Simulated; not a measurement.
Single-point calculation, with input and output: H2IBr

- system: H2IBr
- method: HSE06/def2-SVP, RKS, dispersion D3(BJ), core potentials def2-SVP

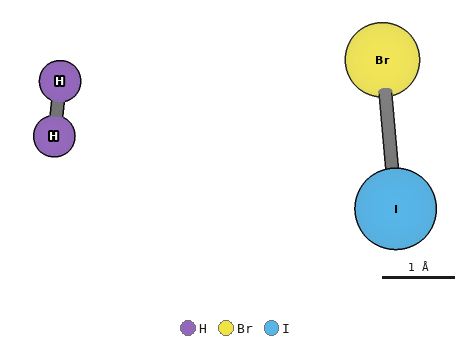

*The structure (ball-and-stick view, seen at a tilt).*

**Results in brief**

| quantity | value |
| --- | --- |
| outcome | converged |
| total energy | −2872.426756 hartree |
| SCF energy | −2872.425038 hartree |
| dispersion energy | −0.001717 hartree |
| basis functions | 68 |
| SCF solution under orbital rotations | stable |
| hardware | 1 thread of Intel Xeon @ 2.50GHz (Skylake/Cascade Lake), 189 GiB of memory available, shared host |
| wall time | 4.2 s |
| peak memory | 0.14 GiB |

**Input**
```yaml
crystal:
  periodic: [false, false, false]
  atoms:
    - symbol: H
      position_ang: [0.214270, 1.693930, 0.203820]
    - symbol: H
      position_ang: [-0.507880, 1.650230, -0.085090]
    - symbol: Br
      position_ang: [1.430400, -2.845180, -0.447290]
    - symbol: I
      position_ang: [-0.897910, -3.219770, 0.231970]
basis:
  gaussian:
    orbitals: def2-SVP
hamiltonian:
  xc: hse06
  dispersion: d3bj
```

Command:
```bash
dft run molecule.yaml --threads 1 --pin off --max-ram 2610MiB --events-out events.jsonl --progress --plain --runs-dir runs
```

**The program's output**
```
Functional definition: HSE06
  name "HSE06"
  parameter a = 0.25
  parameter omega = 0.11/bohr
  exchange = pbe_x - a*pbe_x_sr(omega) + a*exact_x_sr(omega)
  correlation = pbe_c
747 factors; integrals over basis functions are off by at most 4.1e-4 eV
55 factors; integrals over basis functions are off by at most 6.0e-6 eV
mean field evaluation 1: about -78162.4118 eV, gradient 7.3e0 eV
mean field evaluation 2: about -78162.5049 eV, gradient 4.7e0 eV
mean field evaluation 4: about -78162.5816 eV, gradient 4.3e-1 eV
mean field evaluation 8: about -78162.6671 eV, gradient 8.4e-2 eV
mean field -78162.66715154 eV, -2872.4250372605 hartree, gradient 1.7e-5 eV, S^2 0.000000; 0 other end points of the search recorded, 0 dependent functions left out
reference -78162.66718213 eV, -2872.4250383845 hartree; 31, 31 occupied and 37, 37 virtual orbitals, 747 factors
Total energy: -78162.71390999 eV, -2872.4267556016 hartree
```
